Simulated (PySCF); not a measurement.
**C$_{2}$H$_{6}$O$_{4}$Si (SMILES COC(=O)[SiH](O)O): density, localisation and related maps**

```xyz
13

C     2.4566    0.0728    0.6568
O     1.0686    0.3641    0.7848
C     0.2195   -0.4158    0.1200
O     0.5785   -1.3573   -0.5540
Si   -1.6206    0.0385    0.3734
O    -2.4899   -0.5536   -0.8649
O    -1.7043    1.6495    0.3424
H     2.9609    0.6110    1.4551
H     2.6230   -1.0027    0.7453
H     2.8207    0.4075   -0.3166
H    -2.1076   -0.5102    1.6361
H    -2.2706   -1.3978   -1.2508
H    -2.5393    2.0947    0.2190
```

Geometry: GFN2-xTB.

These are results of PBE0/def2-SVPD, SCF density, gas phase in PySCF 2.14.0, not measurements.

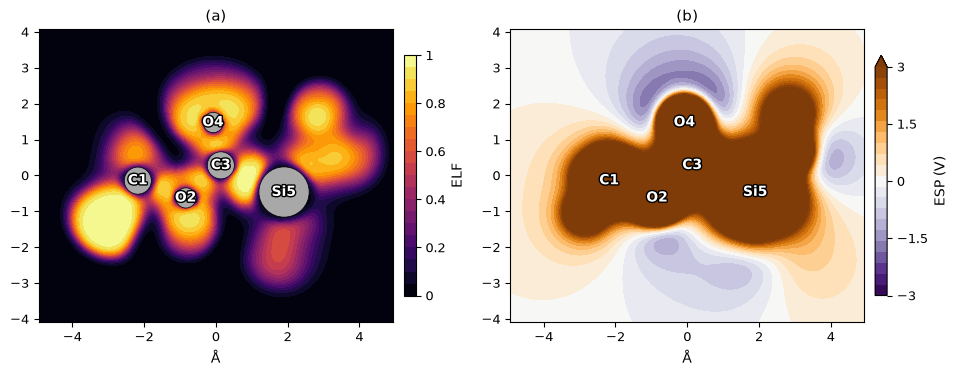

Figure 1. (a) electron localisation function; (b) molecular electrostatic potential on the plane of atoms O2, C3 and Si5. Grey discs cover the atomic cores in the ELF map.

### What do the fields say about this system?

The plane passes through C, O and Si nuclei. C–O (1.21 Å): the ELF peaks at about 0.85 between the atoms: a multiple bond. C–Si (1.91 Å): the ELF peaks at about 1 between the atoms: a covalent bond. C–O (1.33 Å): the ELF peaks at about 0.90 between the atoms, as expected for a polar covalent bond. The ELF also peaks beside O2, O6 and O4, away from the bonds: lone-pair regions. In this plane, outside the dense part of the molecule, the potential is most negative (−1.7 V) near O4.

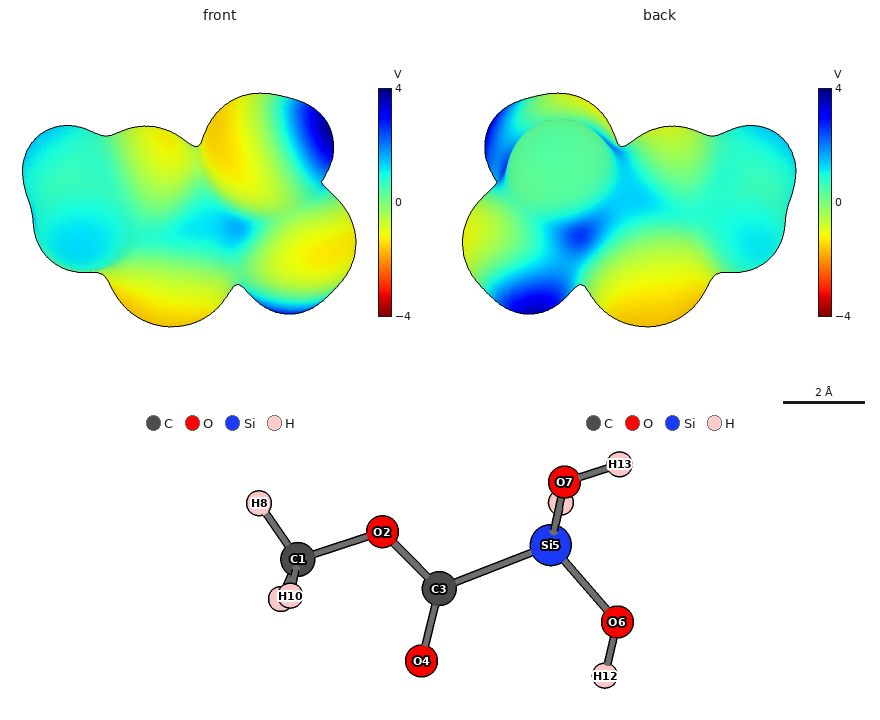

Figure 2. The electrostatic potential painted on the density surface at 0.004 e/bohr³, seen from the front and from behind; red is negative and blue positive. The bare structure is drawn below in the same view.

### Where is the surface potential most negative and most positive?

The most negative region (about −1.6 V) lies over O4, the most positive (about +3.5 V) over H12 and H13. O4 is a likely acceptor of a hydrogen bond.

### How polar is the molecule by this calculation?

Its dipole moment is 0.97 D.

Run time: the TDDFT PBE0/def2-SVPD run behind this (13 atoms in its input) took 32 s of wall time on one thread of Arm Neoverse V2, with a peak memory of 0.83 GiB. The host was shared with other jobs, which can slow a run.
